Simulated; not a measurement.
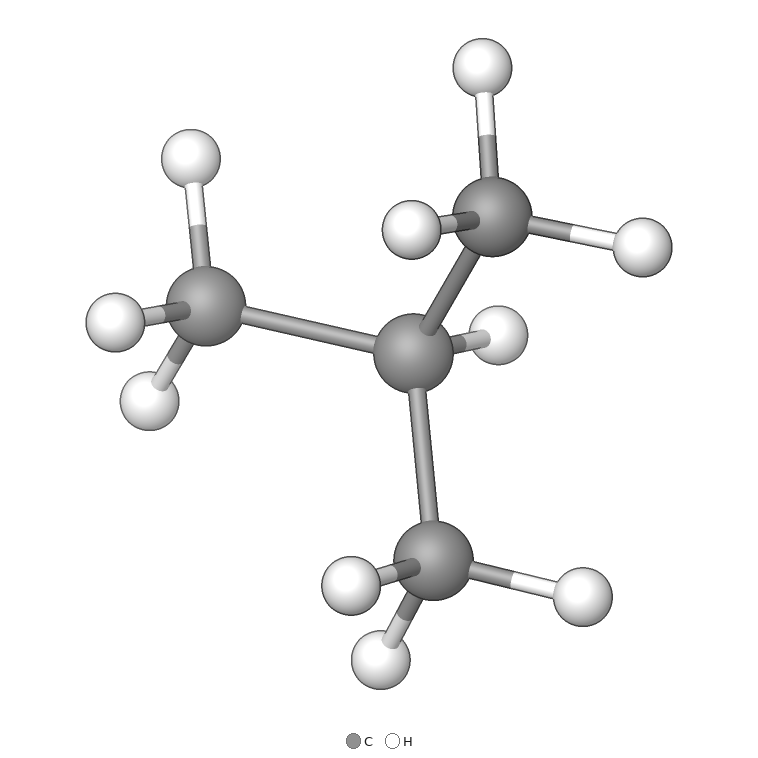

The computed structure is the end point of a PBE0-D4/def2-TZVP optimisation. No frequency run is at hand to confirm it as a minimum. Properties computed with RKS PBE0-D4/def2-TZVP.

Computed properties:

The species is C₄H₁₀.
- dipole moment: 0.13 D
- dispersion correction: −18.4 kJ/mol

Run time: the PBE0-D4/def2-TZVP relaxation behind this (14 atoms in its input) took 8 s on one NVIDIA H100 GPU, with 6 threads (processor not recorded). The GPU was shared, and the program was a development build.
